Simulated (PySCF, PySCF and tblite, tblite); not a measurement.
# C₆H₈O₂: conformers and averaged spectra, part 2 of 2

PySCF and tblite. Atoms count from 0. Earlier steps stand in the parts before.

### 9 Couplings, conformer 1: B3LYP/pcSseg-1+pcJ-1

What the job is given:

```
{"job": {"xc": "B3LYP", "basis": {"default": "pcSseg-1", "H": "pcJ-1"}, "nuclei": ["H", "F", "P", "Si", "B"], "kind": "j"}, "charge": 0, "multiplicity": 1}
C     -2.400873    -0.409522     0.053886
O     -1.407626     0.570562     0.078300
C     -0.179739     0.146959    -0.440146
C      0.731864     1.334171    -0.596378
C      1.960015     1.116337    -0.108639
C      2.029923    -0.233563     0.500310
O      3.005458    -0.776754     0.953820
C      0.618544    -0.812599     0.452266
H     -2.147223    -1.283246     0.684338
H     -3.323775     0.041016     0.443642
H     -2.591900    -0.774811    -0.974647
H     -0.340582    -0.308453    -1.442769
H      0.378270     2.246415    -1.082730
H      2.813376     1.795246    -0.134271
H      0.205813    -0.780709     1.473892
H      0.640856    -1.862104     0.127715
```

The log of the run:

```text
coarse grid: 13648 points
cycle   1  E = -383.5722023493  dE =  1.245e+00  |g| = 9.841e-01  |ddm| = 3.364e+00
cycle   2  E = -382.9756160892  dE =  5.966e-01  |g| = 1.991e+00  |ddm| = 3.568e+00
cycle   3  E = -383.7383775269  dE = -7.628e-01  |g| = 2.907e-01  |ddm| = 2.851e+00
cycle   4  E = -383.7553136358  dE = -1.694e-02  |g| = 1.111e-01  |ddm| = 3.496e-01
cycle   5  E = -383.7573296067  dE = -2.016e-03  |g| = 4.075e-02  |ddm| = 1.156e-01
cycle   6  E = -383.7576639096  dE = -3.343e-04  |g| = 8.241e-03  |ddm| = 3.798e-02
cycle   7  E = -383.7576767975  dE = -1.289e-05  |g| = 3.839e-03  |ddm| = 9.139e-03
cycle   8  E = -383.7576799980  dE = -3.200e-06  |g| = 8.385e-04  |ddm| = 3.160e-03
final grid: 132640 points
cycle   9  E = -383.8431537539  dE = -4.159e-05  |g| = 8.091e-03  |ddm| = 2.756e-02
cycle  10  E = -383.8431196920  dE =  3.406e-05  |g| = 1.539e-02  |ddm| = 1.847e-02
cycle  11  E = -383.8431666801  dE = -4.699e-05  |g| = 2.457e-03  |ddm| = 1.464e-02
cycle  12  E = -383.8431678366  dE = -1.157e-06  |g| = 3.049e-04  |ddm| = 2.222e-03
cycle  13  E = -383.8431678463  dE = -9.628e-09  |g| = 1.963e-04  |ddm| = 4.106e-04
cycle  14  E = -383.8431678536  dE = -7.307e-09  |g| = 2.362e-05  |ddm| = 1.800e-04
cycle  15  E = -383.8431678537  dE = -1.108e-10  |g| = 8.211e-06  |ddm| = 3.458e-05
converged SCF energy = -383.8431678537

Indirect spin-spin couplings (Hz)
  i      j    bonds     total        FC       PSO       DSO        SD
  8 H    9 H    2    -12.560   -12.334     2.139    -2.365         -
  8 H   10 H    2     -9.123    -8.953     2.006    -2.176         -
  8 H   11 H    4      0.646     0.748     0.288    -0.390         -
  8 H   13 H    6     -0.176     0.007     0.874    -1.056         -
  8 H   15 H    5      0.695     0.536    -0.977     1.136         -
  9 H   10 H    2    -12.680   -12.431     2.182    -2.431         -
  9 H   11 H    4     -0.626    -0.329     1.435    -1.732         -
  9 H   12 H    5     -0.197    -0.058     0.698    -0.838         -
 10 H   11 H    4      0.805     0.507    -1.619     1.917         -
 10 H   13 H    6     -0.176    -0.001     0.859    -1.035         -
 10 H   14 H    5     -0.225    -0.062     0.740    -0.903         -
 11 H   12 H    3      2.908     2.977     0.603    -0.672         -
 11 H   13 H    4     -2.814    -2.525     1.296    -1.585         -
 11 H   14 H    3      2.630     2.934     1.845    -2.149         -
 11 H   15 H    3      6.380     6.287    -0.550     0.643         -
 12 H   13 H    3      6.520     6.871     0.563    -0.915         -
 12 H   14 H    4     -0.287    -0.025     1.368    -1.630         -
 13 H   14 H    4     -0.252     0.016     1.321    -1.589         -
 13 H   15 H    4     -0.354    -0.043     1.564    -1.875         -
 14 H   15 H    2    -19.363   -19.478     1.833    -1.719         -
```

Wall time 47 s (1 thread of Intel Xeon at 2.70GHz, shared host); peak memory 0.95 GiB.

This run: HOMO -6.92 eV, LUMO -1.73 eV; dipole 3.34 D.

### 10 Couplings, conformer 2: B3LYP/pcSseg-1+pcJ-1

What the job is given:

```
{"job": {"xc": "B3LYP", "basis": {"default": "pcSseg-1", "H": "pcJ-1"}, "nuclei": ["H", "F", "P", "Si", "B"], "kind": "j"}, "charge": 0, "multiplicity": 1}
C     -2.473436    -0.016822     0.190399
O     -1.239961    -0.470135     0.658227
C     -0.172941    -0.285583    -0.232290
C      0.370002     1.127370    -0.250320
C      1.700507     1.170180    -0.099029
C      2.233031    -0.202369     0.085398
O      3.391611    -0.528482     0.147928
C      1.027577    -1.127541     0.186831
H     -2.499594     1.078996     0.034993
H     -2.753450    -0.502590    -0.765376
H     -3.229134    -0.270767     0.946314
H     -0.500270    -0.552563    -1.260667
H     -0.276662     1.996661    -0.395718
H      2.340837     2.053698    -0.107674
H      0.894822    -1.413369     1.242571
H      1.179461    -2.047742    -0.392997
```

The log of the run:

```text
coarse grid: 13648 points
cycle   1  E = -383.5701089494  dE =  1.246e+00  |g| = 9.880e-01  |ddm| = 3.368e+00
cycle   2  E = -382.9616298306  dE =  6.085e-01  |g| = 2.004e+00  |ddm| = 3.720e+00
cycle   3  E = -383.7388462616  dE = -7.772e-01  |g| = 2.855e-01  |ddm| = 2.976e+00
cycle   4  E = -383.7552775468  dE = -1.643e-02  |g| = 1.112e-01  |ddm| = 3.471e-01
cycle   5  E = -383.7573185290  dE = -2.041e-03  |g| = 4.082e-02  |ddm| = 1.185e-01
cycle   6  E = -383.7576486671  dE = -3.301e-04  |g| = 7.430e-03  |ddm| = 3.960e-02
cycle   7  E = -383.7576589241  dE = -1.026e-05  |g| = 3.154e-03  |ddm| = 8.057e-03
cycle   8  E = -383.7576610147  dE = -2.091e-06  |g| = 8.754e-04  |ddm| = 2.764e-03
final grid: 132640 points
cycle   9  E = -383.8424666271  dE = -3.890e-05  |g| = 7.986e-03  |ddm| = 2.976e-02
cycle  10  E = -383.8424335499  dE =  3.308e-05  |g| = 1.509e-02  |ddm| = 1.830e-02
cycle  11  E = -383.8424791715  dE = -4.562e-05  |g| = 2.416e-03  |ddm| = 1.469e-02
cycle  12  E = -383.8424802931  dE = -1.122e-06  |g| = 3.091e-04  |ddm| = 2.240e-03
cycle  13  E = -383.8424803029  dE = -9.852e-09  |g| = 1.982e-04  |ddm| = 4.066e-04
cycle  14  E = -383.8424803105  dE = -7.587e-09  |g| = 2.398e-05  |ddm| = 1.800e-04
cycle  15  E = -383.8424803106  dE = -7.935e-11  |g| = 1.401e-05  |ddm| = 3.039e-05
converged SCF energy = -383.8424803106

Indirect spin-spin couplings (Hz)
  i      j    bonds     total        FC       PSO       DSO        SD
  8 H    9 H    2     -8.922    -8.752     2.027    -2.197         -
  8 H   10 H    2    -12.852   -12.631     2.139    -2.360         -
  8 H   11 H    4      0.863     0.925     0.115    -0.176         -
  8 H   12 H    5      0.275    -0.105    -1.951     2.331         -
  8 H   14 H    5     -0.179     0.015     0.959    -1.153         -
  8 H   15 H    5     -0.195    -0.001     1.072    -1.266         -
  9 H   10 H    2    -13.021   -12.772     2.180    -2.430         -
  9 H   11 H    4      0.536     0.213    -1.704     2.026         -
  9 H   13 H    6     -0.153     0.017     0.820    -0.990         -
  9 H   14 H    5     -0.290    -0.109     0.869    -1.050         -
 10 H   11 H    4     -0.539    -0.246     1.449    -1.742         -
 10 H   12 H    5     -0.188    -0.044     0.710    -0.854         -
 10 H   14 H    5     -0.199    -0.074     0.571    -0.696         -
 10 H   15 H    5     -0.229    -0.061     0.879    -1.048         -
 11 H   12 H    3      2.337     2.403     0.595    -0.662         -
 11 H   13 H    4     -2.131    -1.845     1.305    -1.591         -
 11 H   14 H    3      3.367     3.683     1.874    -2.189         -
 11 H   15 H    3      7.305     7.221    -0.531     0.615         -
 12 H   13 H    3      6.688     7.049     0.471    -0.832         -
 12 H   14 H    4     -0.386    -0.120     1.362    -1.628         -
 13 H   15 H    4     -0.308     0.004     1.590    -1.901         -
 14 H   15 H    2    -20.283   -20.378     1.868    -1.772         -
```

Wall time 52 s (1 thread of Intel Xeon at 2.70GHz, shared host); peak memory 0.95 GiB.

This run: HOMO -6.92 eV, LUMO -1.73 eV; dipole 4.19 D.

### 11 Averages: properties at WP04/pcSseg-1 in chloroform

What the job is given:

```
{"job": {"study": "conf", "smiles": "CO[C@H]1C=CC(=O)C1", "search": {"seed": 9734, "n_embed": 90, "ff_keep": 14, "window": 3.0, "nmax": 8, "temps": [150, 200, 250, 298.15, 400], "t_ref": 298.15, "order": 0.0005, "geom": true}, "level": {"nmr": {"xc": "WP04", "basis": "pcSseg-1", "solvent": "chloroform"}, "sp": {"xc": "CAM-B3LYP", "basis": "def2-TZVP", "solvent": "chloroform"}, "j": {"xc": "B3LYP", "basis": {"default": "pcSseg-1", "H": "pcJ-1"}, "nuclei": ["H", "F", "P", "Si", "B"], "top": 4}}, "kind": "conf"}, "charge": 0, "multiplicity": 1}
C     -2.400873    -0.409522     0.053886
O     -1.407626     0.570562     0.078300
C     -0.179739     0.146959    -0.440146
C      0.731864     1.334171    -0.596378
C      1.960015     1.116337    -0.108639
C      2.029923    -0.233563     0.500310
O      3.005458    -0.776754     0.953820
C      0.618544    -0.812599     0.452266
H     -2.147223    -1.283246     0.684338
H     -3.323775     0.041016     0.443642
H     -2.591900    -0.774811    -0.974647
H     -0.340582    -0.308453    -1.442769
H      0.378270     2.246415    -1.082730
H      2.813376     1.795246    -0.134271
H      0.205813    -0.780709     1.473892
H      0.640856    -1.862104     0.127715
```

The log of the run:

```text
conformer  sym    E(xTB)   E(DFT)   G(298.15 K)  weight  dipole/D
    1     C1      0.000    0.000    0.000   0.6598    4.265
    2     C1      0.380    0.506    0.392   0.3402    5.290

mean shielding (ppm) by class
class atoms           150 K      200 K      250 K   298.15 K      400 K
  0 C  0              113.4     113.46      113.5    113.527    113.563
  1 O  1            277.137    277.581     277.88    278.081     278.35
  2 C  2             89.977     89.935     89.907     89.889     89.864
  3 C  3             -0.617     -0.399     -0.252     -0.152      -0.02
  4 C  4             31.891     31.849     31.822     31.803     31.778
  5 C  5            -38.345    -38.298    -38.267    -38.246    -38.217
  6 O  6           -234.456   -234.405    -234.37   -234.346   -234.315
  7 C  7            127.247    127.233    127.223    127.216    127.207
  8 H  8,9,10        28.247     28.241     28.237     28.235     28.231
  9 H  11            27.236     27.241     27.245     27.247      27.25
 10 H  12            23.904     23.884      23.87     23.861     23.848
 11 H  13            25.413     25.411      25.41     25.409     25.407
 12 H  14             29.31     29.308     29.308     29.307     29.306
 13 H  15            29.025     29.022      29.02     29.018     29.016
```

It took 5.2 min on 1 thread of Intel Xeon at 2.70GHz, shared host. This counts the runs that the step sums up.

The search (ETKDG and KDG, MMFF94s, GFN2-xTB) embedded 90 structures, kept 2 distinct ones after the force field and 2 after xTB; 2 were carried on (window 3.0 kcal/mol at the search's own energies). Energies: CAM-B3LYP/def2-TZVP in chloroform with D3(BJ).

The conformers at 298 K:

```csv
no.,group,mirror pair,ΔE xTB,ΔE DFT,ΔG,weight (%),μ (D),C0–O1–C2–C7 (°),"A, B, C (GHz)"
1,C1,no,0.00,0.00,0.00,66.0,4.26,-74,"4.96, 1.35, 1.11"
2,C1,no,0.38,0.51,0.39,34.0,5.29,-165,"5.93, 1.26, 1.09"
```

Energies in kcal/mol. ΔG holds xTB vibrations and rotation, symmetry numbers and mirror pairs.

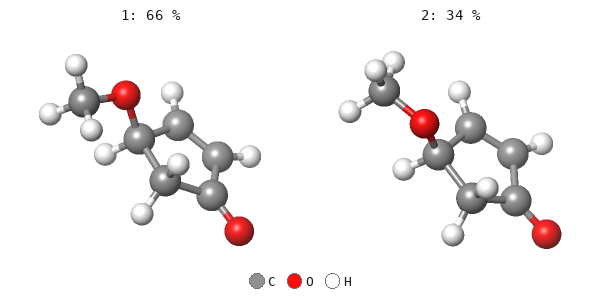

The conformers with their weights.

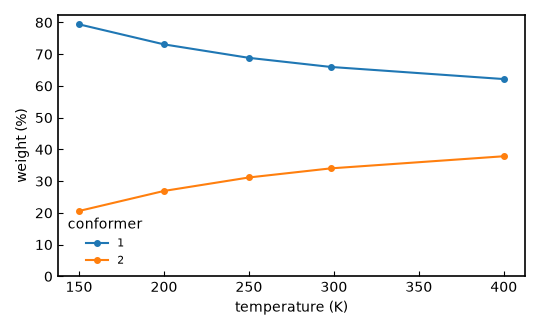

Weights against temperature.

How the weights hang on the way they are made:

```csv
scheme,1,2,mean μ (D)
DFT free energy,66,34,4.61
"DFT energy, symmetry counted",70,30,4.57
DFT energy alone,70,30,4.57
"xTB energy, symmetry counted",66,34,4.62
xTB free energy,61,39,4.66
lowest conformer only,100,0,4.26
equal weights,50,50,4.78
```

Shifts against references run at the same level (¹⁷O H2O 324.9, ¹³C TMS 173.1, ¹H TMS 31.55 ppm of shielding), by class of atoms, at 298 K:

```csv
atoms,environment,no. 1,no. 2,average
C5,ketone carbonyl carbon,211.6,210.9,211.4
C3,β carbon of a C=C–C=O unit,174.4,171.0,173.3
C4,α carbon of a C=C–C=O unit,141.1,141.7,141.3
C2,allylic sp3 CH bonded to O,83.0,83.7,83.2
C0,methyl carbon bonded to O,59.9,59.0,59.6
C7,sp3 CH2 α to a carbonyl,45.8,46.1,45.9
H12,hydrogen on a β carbon of a C=C–C=O unit,7.58,7.90,7.69
H13,hydrogen on an α carbon of a C=C–C=O unit,6.13,6.16,6.14
H11,hydrogen on an allylic sp3 CH bonded to O,4.33,4.25,4.30
"H8, H9, H10",hydrogen on a methyl carbon bonded to O,3.28,3.38,3.31
H15,hydrogen on an sp3 CH2 α to a carbonyl,2.51,2.56,2.53
H14,hydrogen on an sp3 CH2 α to a carbonyl,2.23,2.25,2.24
O6,ketone oxygen,559.5,558.7,559.2
O1,ether oxygen,49.2,42.2,46.8
```

Couplings (Hz, B3LYP/pcSseg-1+pcJ-1; one pair named for each class, the eight largest averages at most for each number of bonds), from conformers that hold 100 % of the weight:

```csv
pair,bonds,no. 1,no. 2,average
H14–H15,2,-19.4,-20.3,-19.7
H8–H9,2,-11.4,-11.6,-11.5
H11–H15,3,6.4,7.3,6.7
H12–H13,3,6.5,6.7,6.6
H11–H14,3,2.6,3.4,2.9
H11–H12,3,2.9,2.3,2.7
H11–H13,4,-2.8,-2.1,-2.6
```

Effective distances for nuclear Overhauser effects, ⟨r⁻⁶⟩^(−1/6) as a mean over all pairs of two classes, so longer than the nearest pair where a class holds remote atoms (Å): H14···H15 1.78; H11···H15 2.41; H12···H13 2.65; H8···H11 2.67; H11···H12 2.69; H11···H14 3.00; H8···H14 3.14; H8···H12 3.35.

### 12 Outcome

The summary covers parts 1 to 2.

```
                                         quantity                                                value
                                       conformers  2; the first in weight is no. 1 (C1), 66 % at 298 K
                          root-mean-square dipole                                               4.64 D
averaged ¹³C shifts (WP04/pcSseg-1 in chloroform)            211.4, 173.3, 141.3, 83.2, 59.6, 45.9 ppm
 averaged ¹H shifts (WP04/pcSseg-1 in chloroform)               7.69, 6.14, 4.30, 3.31, 2.53, 2.24 ppm
```

At 298 K conformer 1 holds 66 % of the ensemble (79 % at 150 K, 62 % at 400 K). Among conformers over 5 %, C3 differs by 3.5 ppm, while the average moves by 0.6 ppm from 150 to 400 K.
